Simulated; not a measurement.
**Nudged elastic band, with input and output: TiH5O4F**

- system: TiH5O4F
- method: RKS B3LYP-D4/def2-SVP

It belongs to a series of runs on one base structure; here: band between the two ends.

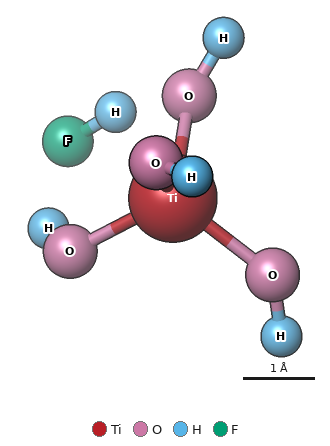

Figure 1. The structure as given in the input (ball-and-stick view, seen at an oblique angle). Sticks mark near contacts. Bond lengths as drawn: F–H 0.96 Å, H–O 0.96 to 0.98 Å and O–Ti 1.77 to 1.85 Å.

## Summary

```tsv
quantity	value
outcome	converged
highest image above the start	0.247 eV
highest image above the end	0.834 eV
hardware	4 threads of Arm Neoverse V2, 24 GiB of memory available, shared host
wall time	4.9 min (CPU time 18 min)
peak memory	0.37 GiB
```

## Remarks

Whether the highest image is a saddle point, and of what order, was not checked.

## Input file
```yaml
crystal:
  periodic: [false, false, false]
  atoms:
    - { symbol: Ti, position_ang: [-0.439579, 0.008311, -0.052703] }
    - { symbol: O, position_ang: [-0.143293, 0.569503, 1.688747] }
    - { symbol: H, position_ang: [-0.756358, 0.918545, 2.346548] }
    - { symbol: O, position_ang: [1.182054, 0.122375, -0.755931] }
    - { symbol: H, position_ang: [1.92688, 0.268151, -0.131706] }
    - { symbol: O, position_ang: [-1.606187, 1.059233, -0.911958] }
    - { symbol: H, position_ang: [-2.461411, 0.859524, -1.311358] }
    - { symbol: O, position_ang: [-1.053412, -1.670796, -0.068929] }
    - { symbol: H, position_ang: [-0.647055, -2.509033, -0.319354] }
    - { symbol: F, position_ang: [2.38903, 0.582664, 1.617352] }
    - { symbol: H, position_ang: [1.456931, 0.650522, 1.84069] }
basis:
  gaussian: { orbitals: def2-SVP }
hamiltonian:
  xc: b3lyp
  dispersion: d4
neb:
  order_check: false
  images: 5
  f_tol: 0.05
  max_iterations: 60
  final_atoms:
    - { symbol: Ti, position_ang: [0.41465513, 0.07694487, -0.00740483] }
    - { symbol: O, position_ang: [-0.70091292, -0.00568695, 2.1723261] }
    - { symbol: H, position_ang: [-1.31124311, 0.67010175, 1.82492632] }
    - { symbol: O, position_ang: [1.12989172, 0.20378531, -1.63306051] }
    - { symbol: H, position_ang: [1.32040229, -0.47218083, -2.29476788] }
    - { symbol: O, position_ang: [-1.06875239, 1.1550304, -0.09330029] }
    - { symbol: H, position_ang: [-1.28247272, 1.67709114, -0.8770195] }
    - { symbol: O, position_ang: [0.10191379, -1.68442627, 0.14023178] }
    - { symbol: H, position_ang: [-0.36703358, -1.98862194, 0.93074298] }
    - { symbol: F, position_ang: [1.64514352, 0.73826736, 1.10598471] }
    - { symbol: H, position_ang: [-0.03399173, 0.48869416, 2.67273913] }
  initial_path:
    images:
      - { positions_ang: [[-0.439579, 0.008311, -0.052703], [-0.143293, 0.569503, 1.688747], [-0.756358, 0.918545, 2.346548], [1.182054, 0.122375, -0.755931], [1.92688, 0.268151, -0.131706], [-1.606187, 1.059233, -0.911958], [-2.461411, 0.859524, -1.311358], [-1.053412, -1.670796, -0.068929], [-0.647055, -2.509033, -0.319354], [2.38903, 0.582664, 1.617352], [1.456931, 0.650522, 1.84069]] }
      - { positions_ang: [[-0.29205156, -0.00393611, -0.03262474], [-0.089898, 0.43310065, 1.88237475], [-0.79412322, 0.56180025, 2.44415857], [1.38990162, 0.09433816, -0.72086514], [2.01265197, -0.12029934, -0.31847721], [-1.40680101, 1.17828108, -0.85745004], [-2.2908012, 0.9413825, -1.18749198], [-0.96837419, -1.68029006, -0.20921383], [-0.83672782, -2.38209643, -0.1050139], [1.92899651, 0.98058047, 1.25314264], [1.19482689, 0.85613784, 1.79285887]] }
      - { positions_ang: [[-0.14452411, -0.01618322, -0.01254649], [-0.03650301, 0.29669831, 2.07600249], [-0.83188843, 0.20505549, 2.54176915], [1.59774925, 0.06630133, -0.68579927], [2.09842394, -0.50874969, -0.50524842], [-1.20741502, 1.29732915, -0.80294208], [-2.1201914, 1.02324099, -1.06362595], [-0.88333638, -1.68978411, -0.34949866], [-1.02640063, -2.25515986, 0.10932621], [1.46896303, 1.37849693, 0.88893328], [0.93272277, 1.06175368, 1.74502773]] }
      - { positions_ang: [[0.00300333, -0.02843032, 0.00753177], [0.01689199, 0.16029596, 2.26963024], [-0.86965365, -0.15168926, 2.63937972], [1.80559687, 0.03826449, -0.65073341], [2.18419591, -0.89720003, -0.69201963], [-1.00802904, 1.41637723, -0.74843412], [-1.9495816, 1.10509949, -0.93975993], [-0.79829858, -1.69927817, -0.48978349], [-1.21607345, -2.12822329, 0.32366631], [1.00892954, 1.7764134, 0.52472393], [0.67061866, 1.26736952, 1.6971966]] }
      - { positions_ang: [[0.1402206, 0.00669474, 0.0025529], [-0.22237632, 0.10496832, 2.23719553], [-1.01685013, 0.12224108, 2.36789526], [1.58036182, 0.0934381, -0.97817578], [1.8962647, -0.75552696, -1.22626905], [-1.02827015, 1.32926162, -0.53005618], [-1.72721197, 1.29576337, -0.91884645], [-0.49822779, -1.69432754, -0.2797784], [-0.93306016, -2.08168951, 0.5260252], [1.22100087, 1.43036472, 0.71847752], [0.43574853, 1.00781107, 2.02237745]] }
      - { positions_ang: [[0.27743787, 0.04181981, -0.00242596], [-0.46164462, 0.04964069, 2.20476081], [-1.16404662, 0.39617141, 2.09641079], [1.35512677, 0.1486117, -1.30561814], [1.6083335, -0.6138539, -1.76051846], [-1.04851127, 1.24214601, -0.31167824], [-1.50484235, 1.48642725, -0.89793298], [-0.198157, -1.6893769, -0.06977331], [-0.65004687, -2.03515573, 0.72838409], [1.4330722, 1.08431604, 0.91223111], [0.2008784, 0.74825261, 2.34755829]] }
      - { positions_ang: [[0.41465513, 0.07694487, -0.00740483], [-0.70091292, -0.00568695, 2.1723261], [-1.31124311, 0.67010175, 1.82492632], [1.12989172, 0.20378531, -1.63306051], [1.32040229, -0.47218083, -2.29476788], [-1.06875239, 1.1550304, -0.09330029], [-1.28247272, 1.67709114, -0.8770195], [0.10191379, -1.68442627, 0.14023178], [-0.36703358, -1.98862194, 0.93074298], [1.64514352, 0.73826736, 1.10598471], [-0.03399173, 0.48869416, 2.67273913]] }
```

Launch command:
```bash
dft run input.yaml --threads 4 --pin off --max-ram 5120MiB --backend cpu --events-out ev --progress --plain --runs-dir out
```

## Output
```
Engine: dft, aarch64-unknown-linux-gnu
Functional definition: B3LYP
  parameter a0 = 0.2
  parameter ax = 0.72
  parameter ac = 0.81
  exchange = (1 - a0 - ax)*slater_x + ax*b88_x + a0*exact_x
  correlation = (1 - ac)*vwn_rpa_c + ac*lyp_c
1379 factors; integrals over basis functions are off by at most 4.0e-4 eV
mean field evaluation 1: about -34075.0355 eV, gradient 1.1e2 eV
mean field evaluation 2: about -33693.3279 eV, gradient 4.5e2 eV
mean field evaluation 4: about -34093.8558 eV, gradient 4.0e1 eV
mean field evaluation 8: about -34096.9003 eV, gradient 3.1e-1 eV
mean field evaluation 16: about -34096.9310 eV, gradient 1.3e-4 eV
mean field -34096.93101149 eV, -1253.0391029425 hartree, gradient 3.1e-5 eV, S^2 0.000000; 0 other end points of the search recorded, 0 dependent functions left out
the calculation of the forces begins
reference -34096.93137418 eV, -1253.0391162710 hartree; 34, 34 occupied and 92, 92 virtual orbitals, 1379 factors
1379 factors; integrals over basis functions are off by at most 8.6e-4 eV
mean field evaluation 32: about -34097.5037 eV, gradient 8.3e-3 eV
mean field -34097.50369269 eV, -1253.0601485881 hartree, gradient 2.8e-5 eV, S^2 0.000000; 0 other end points of the search recorded, 0 dependent functions left out
[... from here on the field's lines of each further geometry are left out, up to the last ...]
NEB iter   1: max|band force component| = 3.242e1 eV/Å  barrier→ = 5.9720 eV  barrier← = 6.5584 eV  Δτ_max = 0.2000 Å  (225 SCF iters)
NEB iter   2: max|band force component| = 2.193e0 eV/Å  barrier→ = 1.3524 eV  barrier← = 1.9388 eV  Δτ_max = 0.2000 Å  (206 SCF iters)
NEB iter   3: max|band force component| = 1.471e0 eV/Å  barrier→ = 0.7771 eV  barrier← = 1.3634 eV  Δτ_max = 0.1989 Å  (192 SCF iters)
NEB iter   4: max|band force component| = 7.351e-1 eV/Å  barrier→ = 0.5442 eV  barrier← = 1.1305 eV  Δτ_max = 0.1973 Å  (187 SCF iters)
NEB iter   5: max|band force component| = 5.633e-1 eV/Å  barrier→ = 0.4642 eV  barrier← = 1.0506 eV  Δτ_max = 0.2000 Å  (189 SCF iters)
NEB iter   6: max|band force component| = 7.728e0 eV/Å  barrier→ = 0.5770 eV  barrier← = 1.1634 eV  Δτ_max = 0.1011 Å  (190 SCF iters)
NEB iter   7: max|band force component| = 3.558e0 eV/Å  barrier→ = 0.6587 eV  barrier← = 1.2450 eV  Δτ_max = 0.1006 Å  (189 SCF iters)
NEB iter   8: max|band force component| = 3.464e-1 eV/Å  barrier→ = 0.4326 eV  barrier← = 1.0189 eV  CI = image 3  Δτ_max = 0.1984 Å  (174 SCF iters)
NEB iter   9: max|band force component| = 3.064e-1 eV/Å  barrier→ = 0.3967 eV  barrier← = 0.9830 eV  CI = image 3  Δτ_max = 0.1992 Å  (171 SCF iters)
NEB iter  10: max|band force component| = 4.764e-1 eV/Å  barrier→ = 0.3370 eV  barrier← = 0.9233 eV  CI = image 3  Δτ_max = 0.1978 Å  (178 SCF iters)
NEB iter  11: max|band force component| = 3.887e-1 eV/Å  barrier→ = 0.2967 eV  barrier← = 0.8830 eV  CI = image 3  Δτ_max = 0.1988 Å  (177 SCF iters)
NEB iter  12: max|band force component| = 4.375e-1 eV/Å  barrier→ = 0.2878 eV  barrier← = 0.8741 eV  CI = image 3  Δτ_max = 0.1001 Å  (184 SCF iters)
NEB iter  13: max|band force component| = 1.448e-1 eV/Å  barrier→ = 0.2776 eV  barrier← = 0.8639 eV  CI = image 3  Δτ_max = 0.1971 Å  (174 SCF iters)
NEB iter  14: max|band force component| = 1.489e-1 eV/Å  barrier→ = 0.2740 eV  barrier← = 0.8604 eV  CI = image 3  Δτ_max = 0.1000 Å  (169 SCF iters)
NEB iter  15: max|band force component| = 1.522e-1 eV/Å  barrier→ = 0.2684 eV  barrier← = 0.8547 eV  CI = image 3  Δτ_max = 0.0502 Å  (178 SCF iters)
NEB iter  16: max|band force component| = 2.475e-1 eV/Å  barrier→ = 0.2645 eV  barrier← = 0.8508 eV  CI = image 3  Δτ_max = 0.0251 Å  (171 SCF iters)
NEB iter  17: max|band force component| = 8.975e-2 eV/Å  barrier→ = 0.2624 eV  barrier← = 0.8488 eV  CI = image 3  Δτ_max = 0.0500 Å  (174 SCF iters)
NEB iter  18: max|band force component| = 7.318e-2 eV/Å  barrier→ = 0.2594 eV  barrier← = 0.8457 eV  CI = image 3  Δτ_max = 0.0500 Å  (175 SCF iters)
NEB iter  19: max|band force component| = 7.056e-2 eV/Å  barrier→ = 0.2564 eV  barrier← = 0.8428 eV  CI = image 3  Δτ_max = 0.0500 Å  (174 SCF iters)
NEB iter  20: max|band force component| = 5.165e-2 eV/Å  barrier→ = 0.2540 eV  barrier← = 0.8403 eV  CI = image 3  Δτ_max = 0.0501 Å  (177 SCF iters)
NEB iter  21: max|band force component| = 5.466e-2 eV/Å  barrier→ = 0.2519 eV  barrier← = 0.8383 eV  CI = image 3  Δτ_max = 0.0500 Å  (177 SCF iters)
NEB iter  22: max|band force component| = 4.299e-2 eV/Å  barrier→ = 0.2503 eV  barrier← = 0.8366 eV  CI = image 3  Δτ_max = 0.0499 Å  (175 SCF iters)
NEB iter  23: max|band force component| = 7.048e-2 eV/Å  barrier→ = 0.2490 eV  barrier← = 0.8353 eV  CI = image 3  Δτ_max = 0.0997 Å  (34 SCF iters)
NEB iter  24: max|band force component| = 5.941e-2 eV/Å  barrier→ = 0.2479 eV  barrier← = 0.8342 eV  CI = image 3  Δτ_max = 0.0624 Å  (174 SCF iters)
NEB iter  25: max|band force component| = 6.081e-2 eV/Å  barrier→ = 0.2476 eV  barrier← = 0.8339 eV  CI = image 3  Δτ_max = 0.0313 Å  (177 SCF iters)
the calculation of the forces begins
reference -34097.43088448 eV, -1253.0574729357 hartree; 34, 34 occupied and 92, 92 virtual orbitals, 1380 factors
1379 factors; integrals over basis functions are off by at most 8.7e-4 eV
mean field evaluation 1088: about -34096.6785 eV, gradient 1.5e-5 eV
mean field -34096.67850599 eV, -1253.0298235362 hartree, gradient 1.5e-5 eV, S^2 0.000000; 1 other end points of the search recorded, 0 dependent functions left out
the calculation of the forces begins
reference -34096.67887986 eV, -1253.0298372760 hartree; 34, 34 occupied and 92, 92 virtual orbitals, 1379 factors
NEB iter  26: max|band force component| = 4.872e-2 eV/Å  barrier→ = 0.2473 eV  barrier← = 0.8337 eV  CI = image 3  Δτ_max = 0.0000 Å  (335 SCF iters)
```

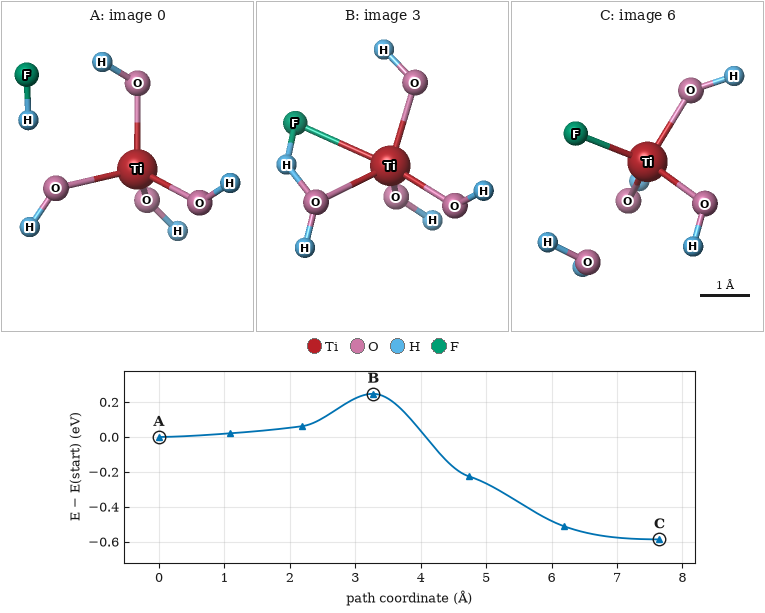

Figure 2. Images of the last band (counted from 0; ball-and-stick, seen at a tilt) above the energy along the path; the line is a cubic interpolation that uses the forces. The highest image is number 3, 0.247 eV above the start and 0.834 eV above the end (the climbing image); the end lies 0.586 eV below the start. The path is 7.65 Å long. The band converged in 26 iterations.

```
Total energy: -34097.03325326 eV, -1253.0428602579 hartree
Atom 0 at    -0.069486    -0.018992     0.113557 Å, force    -0.005992     0.023018     0.007995 eV/Å
Atom 1 at    -0.057093     0.207710     2.104336 Å, force     0.000487    -0.002997     0.000114 eV/Å
Atom 2 at    -0.833636     0.377679     2.651075 Å, force     0.003556     0.000895    -0.000942 eV/Å
Atom 3 at     1.374663    -0.615447    -0.770370 Å, force     0.005751    -0.002381    -0.004222 eV/Å
Atom 4 at     2.169215    -0.061433    -0.740227 Å, force    -0.000930     0.004529     0.000215 eV/Å
Atom 5 at    -1.006256     1.227350    -0.758841 Å, force    -0.000322    -0.007974    -0.001110 eV/Å
Atom 6 at    -1.774633     1.072427    -1.323088 Å, force    -0.001696     0.000554     0.001227 eV/Å
Atom 7 at    -1.115988    -1.457308     0.025468 Å, force     0.003745    -0.001305     0.000326 eV/Å
Atom 8 at    -0.899448    -2.393087    -0.068791 Å, force    -0.001190    -0.000980     0.002179 eV/Å
Atom 9 at     1.324366     1.455810     0.901372 Å, force     0.015093    -0.014260     0.002760 eV/Å
Atom 10 at     0.735895     1.064290     1.806907 Å, force    -0.018501     0.000902    -0.008541 eV/Å
Dipole moment:    -0.398660    -0.272086     0.140661 e Å
this run last wrote the band of iteration 26 to [file]; this run last wrote the band within `neb.f_tol` of iteration 22 to [file]
```

## The last band as extended XYZ (Å, eV, eV/Å)
```
11
Properties=species:S:1:pos:R:3:forces:R:3 image=0 energy=-34097.28023
Ti   -0.4396    0.0083   -0.0527    0.0054   0.0000  -0.0003
O    -0.1433    0.5695    1.6887   -0.0175   0.0090   0.0147
H    -0.7564    0.9185    2.3465    0.0119   0.0083  -0.0155
O     1.1821    0.1224   -0.7559    0.0024   0.0033  -0.0004
H     1.9269    0.2682   -0.1317   -0.0142  -0.0051  -0.0049
O    -1.6062    1.0592   -0.9120   -0.0027   0.0002   0.0057
H    -2.4614    0.8595   -1.3114    0.0047   0.0016   0.0043
O    -1.0534   -1.6708   -0.0689    0.0017  -0.0143  -0.0109
H    -0.6471   -2.5090   -0.3194    0.0028   0.0023   0.0015
F     2.3890    0.5827    1.6174   -0.0092   0.0048   0.0074
H     1.4569    0.6505    1.8407    0.0147  -0.0100  -0.0019
11
Properties=species:S:1:pos:R:3:forces:R:3 image=1 energy=-34097.25901
Ti   -0.4074   -0.1580    0.0097    0.0076   0.0109   0.0010
O    -0.0939    0.3331    1.7710    0.0060  -0.0012  -0.0123
H    -0.7346    0.6149    2.4350   -0.0052   0.0121   0.0051
O     1.2361   -0.2118   -0.6471   -0.0079   0.0032  -0.0015
H     1.9331    0.2805   -0.1627    0.0035   0.0064   0.0060
O    -1.4053    1.1025   -0.7773   -0.0071  -0.0053  -0.0052
H    -2.2099    1.0687   -1.3070   -0.0126  -0.0029  -0.0004
O    -1.2258   -1.7402   -0.1242   -0.0046   0.0116   0.0023
H    -0.9029   -2.6098   -0.3888    0.0080  -0.0182  -0.0047
F     2.2570    1.2273    1.3982    0.0130  -0.0174   0.0107
H     1.4012    0.9518    1.7346   -0.0008   0.0008  -0.0011
11
Properties=species:S:1:pos:R:3:forces:R:3 image=2 energy=-34097.21854
Ti   -0.2840   -0.2191    0.0974   -0.0160  -0.0215  -0.0012
O    -0.0697    0.2094    1.8931   -0.0057   0.0077  -0.0229
H    -0.7442    0.2725    2.5798    0.0120   0.0011  -0.0032
O     1.3435   -0.4915   -0.5711   -0.0005   0.0147   0.0190
H     2.0051    0.1918   -0.3600   -0.0063   0.0077   0.0221
O    -1.1245    1.1316   -0.7218   -0.0075  -0.0121  -0.0010
H    -1.9178    1.1466   -1.2695   -0.0069   0.0057  -0.0001
O    -1.2605   -1.6979   -0.0768   -0.0220  -0.0141  -0.0078
H    -1.0171   -2.5882   -0.3591   -0.0003  -0.0114  -0.0109
F     1.7794    1.6738    1.0851    0.0278   0.0111   0.0086
H     1.1373    1.2300    1.6444    0.0253   0.0110  -0.0026
11
Properties=species:S:1:pos:R:3:forces:R:3 image=3 energy=-34097.03288
Ti   -0.0695   -0.0190    0.1136   -0.0060   0.0230   0.0080
O    -0.0571    0.2077    2.1043    0.0005  -0.0030   0.0001
H    -0.8336    0.3777    2.6511    0.0036   0.0009  -0.0009
O     1.3747   -0.6154   -0.7704    0.0058  -0.0024  -0.0042
H     2.1692   -0.0614   -0.7402   -0.0009   0.0045   0.0002
O    -1.0063    1.2273   -0.7588   -0.0003  -0.0080  -0.0011
H    -1.7746    1.0724   -1.3231   -0.0017   0.0006   0.0012
O    -1.1160   -1.4573    0.0255    0.0037  -0.0013   0.0003
H    -0.8994   -2.3931   -0.0688   -0.0012  -0.0010   0.0022
F     1.3244    1.4558    0.9014    0.0151  -0.0143   0.0028
H     0.7359    1.0643    1.8069   -0.0185   0.0009  -0.0085
11
Properties=species:S:1:pos:R:3:forces:R:3 image=4 energy=-34097.50531
Ti    0.1679    0.0624   -0.0084    0.0038   0.0230  -0.0178
O    -0.2665    0.1338    2.2307   -0.0043   0.0046   0.0253
H    -1.1280    0.4483    2.5356   -0.0280   0.0262  -0.0219
O     1.2973   -0.4479   -1.3238   -0.0114   0.0268  -0.0288
H     2.1125    0.0735   -1.3660   -0.0051  -0.0097  -0.0647
O    -0.9394    1.3456   -0.6099    0.0084  -0.0415  -0.0074
H    -1.6480    1.1460   -1.2368    0.0145   0.0358   0.0086
O    -0.8419   -1.4197    0.0574    0.0239  -0.0146  -0.0188
H    -0.8061   -2.3054    0.4322    0.0278   0.0039   0.0473
F     1.5097    0.9858    0.8434    0.0068  -0.0509   0.0077
H     0.3900    0.8365    2.3871   -0.0363  -0.0035   0.0706
11
Properties=species:S:1:pos:R:3:forces:R:3 image=5 energy=-34097.79145
Ti    0.2702   -0.0564   -0.0452    0.0308  -0.0095   0.0150
O    -0.5263    0.1064    2.2037   -0.0428  -0.0007  -0.0005
H    -1.2194    0.7781    2.1164   -0.0181   0.0492  -0.0653
O     1.1050   -0.1159   -1.6188   -0.0284   0.0316  -0.0593
H     1.9824    0.2252   -1.8318   -0.0063   0.0221  -0.0415
O    -1.1025    1.1202   -0.2476   -0.0192  -0.0302   0.0407
H    -1.4409    1.3873   -1.1118    0.0357   0.0346   0.0102
O    -0.2982   -1.7515    0.1362    0.0739  -0.0347   0.0172
H    -0.8131   -2.0392    0.9005   -0.0051   0.0313   0.0615
F     1.6241    0.6147    0.9481    0.0054  -0.0601   0.0054
H     0.2662    0.5902    2.4917   -0.0259  -0.0336   0.0165
11
Properties=species:S:1:pos:R:3:forces:R:3 image=6 energy=-34097.86655
Ti    0.4147    0.0769   -0.0074   -0.0073   0.0042  -0.0118
O    -0.7009   -0.0057    2.1723   -0.0134  -0.0020  -0.0074
H    -1.3112    0.6701    1.8249    0.0050  -0.0020   0.0054
O     1.1299    0.2038   -1.6331    0.0038   0.0075  -0.0013
H     1.3204   -0.4722   -2.2948   -0.0053  -0.0021   0.0032
O    -1.0688    1.1550   -0.0933   -0.0072   0.0077   0.0196
H    -1.2825    1.6771   -0.8770    0.0173  -0.0139  -0.0049
O     0.1019   -1.6844    0.1402   -0.0013  -0.0052   0.0167
H    -0.3670   -1.9886    0.9307    0.0039  -0.0040  -0.0155
F     1.6451    0.7383    1.1060   -0.0014   0.0009   0.0004
H    -0.0340    0.4887    2.6727    0.0060   0.0089  -0.0045
```
